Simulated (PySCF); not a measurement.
## Run report: SiNH5O, frequency calculation

System: SiNH5O.
Method: RKS PBE0-D4/def2-TZVP, density fitting (PySCF 2.14.0).

The geometry comes from this level: PBE0-D4/def2-TZVP.

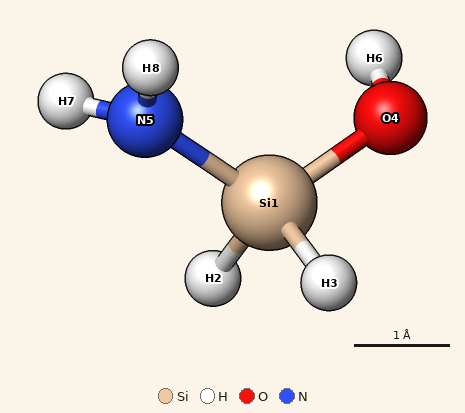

Fig. 1: The structure (ball-and-stick view, seen at a tilt; atoms are numbered from 1 in the order of the input). Bond lengths as drawn: H–N 1.00 to 1.01 Å, H–O 0.96 Å, H–Si 1.48 to 1.49 Å, N–Si 1.71 Å and O–Si 1.65 Å.

**Input file**
```python
import json, numpy as np
from pyscf import gto, scf, dft, mp, cc
EV, BOHR = 27.211386245988, 0.529177210903
mol = gto.M(atom="""
Si -0.892274 0.155334 0.433843
H -1.568853 -1.163833 0.551676
H -1.788674 1.288692 0.750088
O 0.288296 0.305669 1.575684
N -0.386444 0.235463 -1.192475
H 0.995255 -0.341095 1.565507
H -0.247489 -0.586507 -1.753469
H 0.001403 1.060755 -1.615901
""", basis="def2-tzvp", charge=0, spin=0, max_memory=8670, verbose=0)
def mean_field(mol, dm=None):
    mf = dft.RKS(mol, xc="pbe0").density_fit()
    mf.conv_tol = 1e-9; mf.grids.level = 4
    mf.kernel(dm0=dm)
    if not mf.converged: mf = mf.newton().run(mf.mo_coeff, mf.mo_occ)
    assert mf.converged
    return mf
def d4(mol):
    from pyscf.dispersion.dftd4 import DFTD4Dispersion
    real = gto.M(atom=[(mol.atom_pure_symbol(i), mol.atom_coord(i)) for i in range(8)], unit='B', charge=mol.charge, spin=None, basis='def2-svp', verbose=0)
    r = DFTD4Dispersion(real, xc="pbe0", atm=True).get_dispersion(grad=True); return r["energy"], r["gradient"]
def energy_and_gradient(mol, dm=None):
    mf = mean_field(mol, dm); e, g = d4(mol)
    return mf, (mf.e_tot + e) * EV, (mf.nuc_grad_method().kernel()[:8] + g) * EV / BOHR
out = {}
from pyscf.hessian import thermo
mf = mean_field(mol); n = mol.natm; h = mf.Hessian().kernel(); x0 = mol.atom_coords()
for i in range(n):
    for a in range(3):
        g = []
        for s in (1, -1):
            x = x0.copy(); x[i, a] += s * 0.005; g.append(d4(mol.set_geom_(x, unit='B', inplace=False))[1])
        h[i, :, a, :] += (g[0] - g[1]) / 0.01
for i in range(n): h[i, i] -= h[i].sum(0)  # translational sum rule: the analytic Hessian lacks the grid's response
w = thermo.harmonic_analysis(mol, h, imaginary_freq=False)['freq_wavenumber']; r = w[w > 0] * 1.239842e-4; T = [298.15, 498.15, 698.15, 898.15]
print("Vibrations: " + " ".join(f"{a:.2f}" for a in w) + f" cm⁻¹, zero-point energy {r.sum() / 2:.6f} eV")
A = [r.sum() / 2 + 8.617333e-5 * t * np.log(1 - np.exp(-r / 8.617333e-5 / t)).sum() for t in T]
out.update(energy=(mf.e_tot + d4(mol)[0]) * EV, converged=True, hessian=(h.transpose(0, 2, 1, 3).reshape(3 * n, -1) * EV / BOHR**2).round(5).tolist(), temperatures=T, free_energy=A)
out['s2'] = mf.spin_square()[0]; out['nelec'] = mol.nelec
print(f"Total energy {out['energy']:.6f} eV, <S^2> {out['s2']:.4f}")
json.dump(out, open("out.json", "w"), default=float)
```

Run on 4 threads of Arm Neoverse V2, 23 GiB of memory available, shared host.

Command:
```bash
OMP_NUM_THREADS=4 python run.py
```

**Log**
```
Vibrations: 121.38 265.51 293.85 354.78 552.91 747.44 821.06 871.44 891.46 921.76 945.62 956.34 1580.19 2212.10 2257.02 3627.37 3726.11 3919.76 cm⁻¹, zero-point energy 1.553900 eV
Total energy -11492.789191 eV, <S^2> 0.0000
```

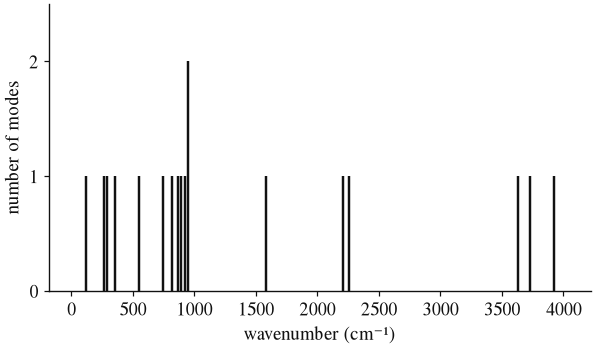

Fig. 2: Harmonic vibrational wavenumbers from the force constants; neighbouring modes closer than 17 cm⁻¹ are counted in one stick. 18 modes from 121 to 3920 cm⁻¹, none imaginary.

**Summary**

```csv
quantity,value
outcome,converged
total energy,−11492.7892 eV
wall time,1.7 min (CPU time 6.3 min)
peak memory,1.7 GiB
```
